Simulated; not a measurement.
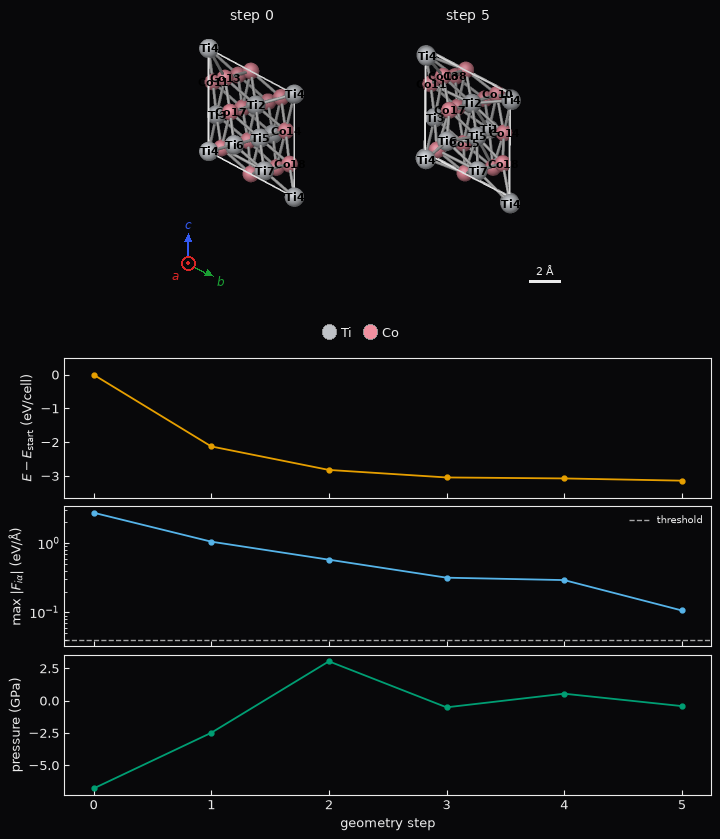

First and last geometry of a relaxation of crystalline Ti₇Co₁₃ (a generated structure, set up in P1) (coarse preliminary run), with the history of the run. Style: ball-and-stick. Shown: the cell of the calculation, along the a axis.

Case: elements placed on the fcc lattice at random.

Method: DFT PBE, scalar-relativistic, plane waves, PAW. Set-up: plane-wave cutoff 420 eV; k-point mesh 3 × 3 × 2; occupations gaussian; smearing width 0.1 eV; mesh shifted by (0, 0, 0.5); collinear spin; cell and atoms relaxed; force threshold 0.04 eV/Å; at most 50 steps.

**What do the curves and the structures tell?**

The run was cut off at its time limit before the relaxation converged, so the last structure is only a point on the way. The largest move relative to the cell is that of a Ti atom, 0.45 Å along −c. Largest moves by element: Ti 0.45 Å, Co 0.28 Å. The volume changes by −5.1 %, with a 7.014 → 6.703 Å (−4.4 %), b 7.014 → 6.813 Å (−2.9 %), c 7.014 → 7.032 Å (+0.3 %), α 106.6° → 106.4°, β 106.6° → 107.4°, γ 115.4° → 113.5°. Among the contacts that change: Ti–Ti 3.763 → 3.108 Å, Co–Ti 3.750 → 3.151 Å, Co–Ti 3.781 → 3.274 Å, Co–Ti 3.775 → 3.310 Å. New near contacts form, among them: Ti–Ti (3.76 → 3.11 Å). The space group stays P1 (No. 1). The energy falls by 3.137 eV per cell of the calculation in 5 geometry steps. The largest force component goes from 2.8 to 0.11 eV/Å. Pressure: −6.79 GPa at the start and −0.41 GPa at the end. Cost: 20 min on 4 threads of Intel(R) Xeon(R) Processor @ 2.50GHz (Skylake/Cascade Lake) (shared host), peak memory 1.8 GiB.

```json
{"step": "0", "E − E(0), meV/atom": "0.00", "largest force component, eV/Å": "2.7619", "pressure, GPa": "-6.79", "volume, Å³/atom": "13.175"}
{"step": "1", "E − E(0), meV/atom": "-106.18", "largest force component, eV/Å": "1.0531", "pressure, GPa": "-2.48", "volume, Å³/atom": "12.617"}
{"step": "2", "E − E(0), meV/atom": "-140.98", "largest force component, eV/Å": "0.5779", "pressure, GPa": "3.05", "volume, Å³/atom": "12.244"}
{"step": "3", "E − E(0), meV/atom": "-152.11", "largest force component, eV/Å": "0.3173", "pressure, GPa": "-0.51", "volume, Å³/atom": "12.501"}
{"step": "4", "E − E(0), meV/atom": "-153.57", "largest force component, eV/Å": "0.2929", "pressure, GPa": "0.54", "volume, Å³/atom": "12.464"}
{"step": "5", "E − E(0), meV/atom": "-156.86", "largest force component, eV/Å": "0.1065", "pressure, GPa": "-0.41", "volume, Å³/atom": "12.497"}
```

Limits of the set-up: the k-point mesh may be coarse for a cell with partly filled bands.
